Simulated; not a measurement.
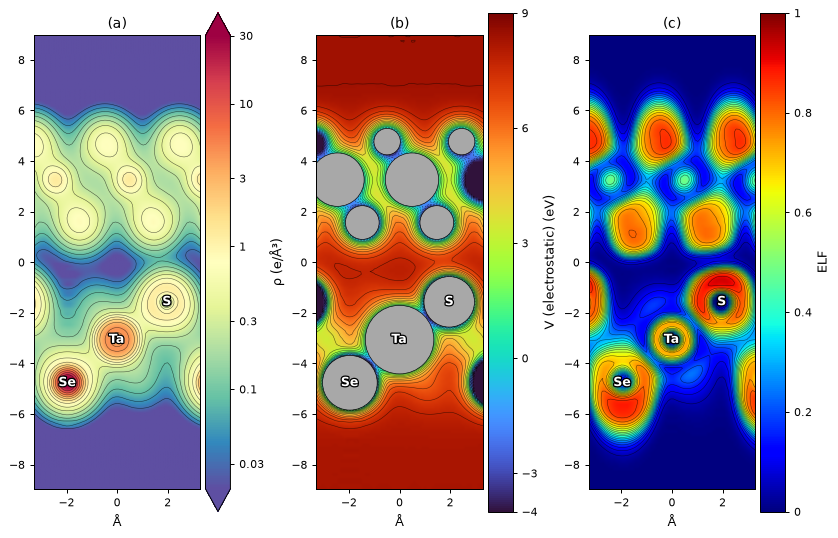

Figure 1: TaSeS (slab). (a) valence electron density; (b) electrostatic potential (local pseudopotential plus Hartree) felt by an electron; (c) electron localisation function on the (110) plane of the calculation cell, a cut from vacuum to vacuum. Grey discs cover the atomic cores in the potential map.

Computed with DFT PBE+D3(BJ), scalar-relativistic, plane waves, PAW.

Interpret the plot.

- Atoms in the plane: Ta, S and Se.
- Atoms just off the plane (Ta, 0.9 Å away, S, 0.9 Å away and Se, 0.9 Å away) can leave unmarked features too.
- Ta–S (2.47 Å): ρ at the midpoint is about 0.53 e/Å³; the ELF peaks at about 0.85 in the valence shell of S, 0.8 Å from its nucleus, and is about 0.40 at the midpoint.
- Ta–Se (2.60 Å): the density is about 0.46 e/Å³ at the midpoint; the ELF is about 0.45 at the midpoint.
- The density dies away to nearly zero in the vacuum.
- The features right at Ta lie inside the PAW spheres, where the map follows smoothed inner orbitals and isn't to be read closely.
- Outside the cores the potential energy rises away from the atoms and is highest in the vacuum; its zero is arbitrary.

Time and hardware: the PBE+D3(BJ) relaxation behind this (6 atoms in its input) needed 2.2 min of wall time on one thread of Intel Xeon 6975P-C (Granite Rapids), with a peak memory of 0.71 GiB. Launch command: `dft run input.yaml --threads 1 --pin off --max-ram 3072MiB --backend cpu --events-out ev --progress --plain --runs-dir out`. The host was shared, and the program was a development build.
